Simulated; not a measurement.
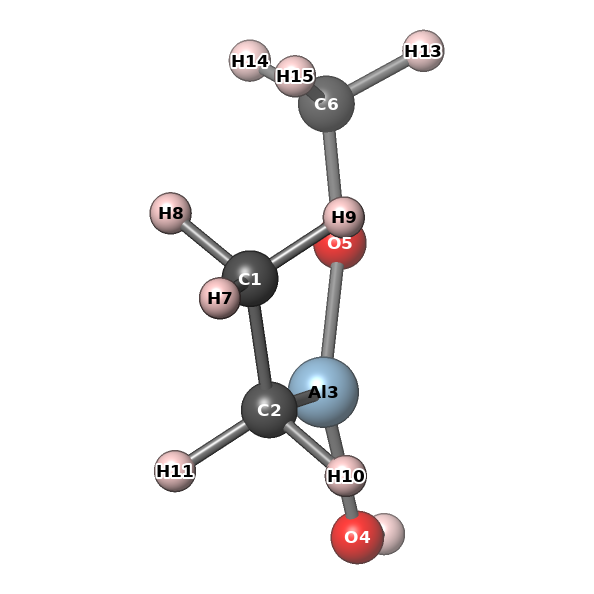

Al3 lies behind C2. The molecule seen a little off the C2–Al3 bond, C2 in front. Atoms fade into the background with distance from the viewer. Computed geometry: PBE-D4/def2-SVP optimisation. No frequency run is at hand to confirm it as a minimum.

**What is the torsion angle C1–C2–Al3–O4? The sign is positive where the front bond must turn clockwise to cover the back bond.**

175°, antiperiplanar (anti).

The calculation behind this (15 atoms in its input) needed 47 s of wall time on 2 threads of AMD EPYC 7R13. The host was shared, and the program was a development build.
